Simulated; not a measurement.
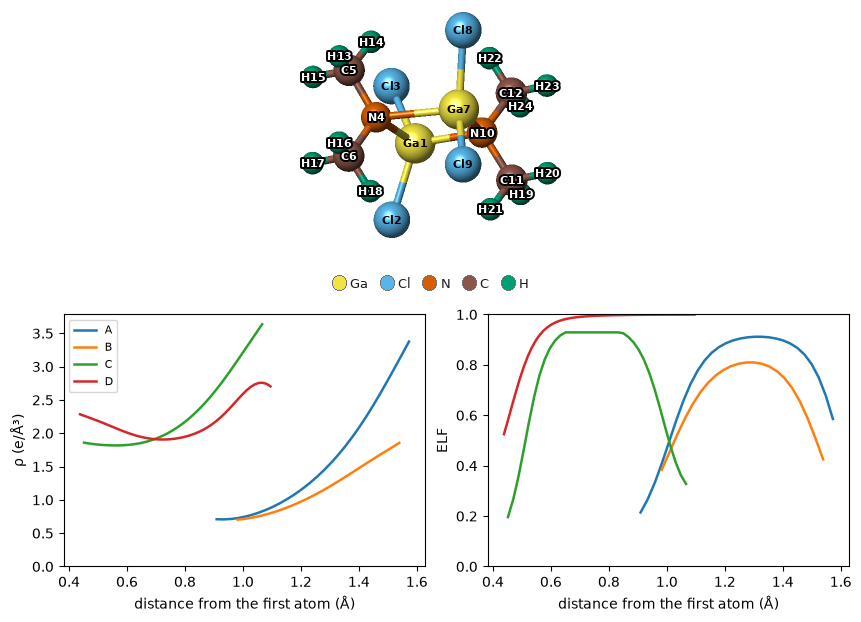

Figure 1: C₄H₁₂Cl₄Ga₂N₂ ((Cl2Ga-mu-NMe2)2) (charge +1, doublet). Total electron density and electron localisation function along straight lines between neighbouring atoms. The curves leave out the atomic cores. The structure is drawn too.

Geometry: r2SCAN-D4/def2-SVP.

These are results of an electronic-structure code, UKS PBE0-D4/def2-TZVP, not measurements.

| atom | x (Å) | y (Å) | z (Å) |
| --- | --- | --- | --- |
| Ga | 0.3929 | -0.2079 | -1.4139 |
| Cl | -1.0716 | -1.1747 | -2.6094 |
| Cl | 1.8778 | 1.1321 | -2.1270 |
| N | -0.9286 | 1.2341 | -0.2207 |
| C | -0.4486 | 2.5969 | -0.1702 |
| C | -2.3441 | 1.1271 | -0.4937 |
| Ga | -0.1700 | -0.1161 | 1.4676 |
| Cl | 0.9538 | 1.2830 | 2.6028 |
| Cl | -1.9880 | -1.0251 | 2.0814 |
| N | 0.8951 | -1.1917 | 0.2127 |
| C | 0.4521 | -2.6180 | 0.1717 |
| C | 2.3596 | -1.1078 | 0.4962 |
| H | -1.0065 | 3.1548 | 0.6059 |
| H | 0.6257 | 2.6412 | 0.0381 |
| H | -0.6674 | 3.0998 | -1.1315 |
| H | -2.9108 | 1.6788 | 0.2806 |
| H | -2.5715 | 1.6232 | -1.4566 |
| H | -2.6734 | 0.0831 | -0.5246 |
| H | 1.0024 | -3.1555 | -0.6157 |
| H | 0.6594 | -3.0995 | 1.1397 |
| H | -0.6237 | -2.6806 | -0.0365 |
| H | 2.6862 | -0.0605 | 0.5266 |
| H | 2.5781 | -1.5804 | 1.4661 |
| H | 2.9211 | -1.6364 | -0.2894 |

Q: Which curve belongs to which contact (C–H, C–N, Ga–Cl and Ga–N)? The first atom named is at distance zero.

A: Curve A: Ga–N (1.97 Å): ρ at the midpoint is about 0.73 e/Å³; the ELF peaks at about 0.90 in the valence shell of N, 0.6 Å from its nucleus, and is about 0.40 at the midpoint. Curve B: Ga–Cl (2.12 Å): ρ is about 0.76 e/Å³ halfway; the ELF peaks at about 0.80 in the valence shell of Cl, 0.8 Å from its nucleus, and is about 0.60 at the midpoint. Curve C: C–N (1.45 Å): ρ is about 2 e/Å³ halfway; the ELF peaks at about 0.95 between the atoms: localised, covalent bonding. Curve D: C–H (1.10 Å): ρ at the midpoint is about 2.1 e/Å³; the ELF climbs to about 1 towards the hydrogen, as it does in any bond to H (an ordinary covalent bond to hydrogen).

Cost: the PBE0-D4/def2-TZVP single point behind this (24 atoms in its input) took 13 s (wall time) on one NVIDIA H100 GPU, with 2 threads of AMD EPYC 7R13. Command: `dft run in.yaml --threads 2 --pin off --events-out ev --progress --plain --max-ram 32768MiB --backend cuda --devices 0, --max-vram 18GiB`. The host and GPU were shared, and the program was a development build.
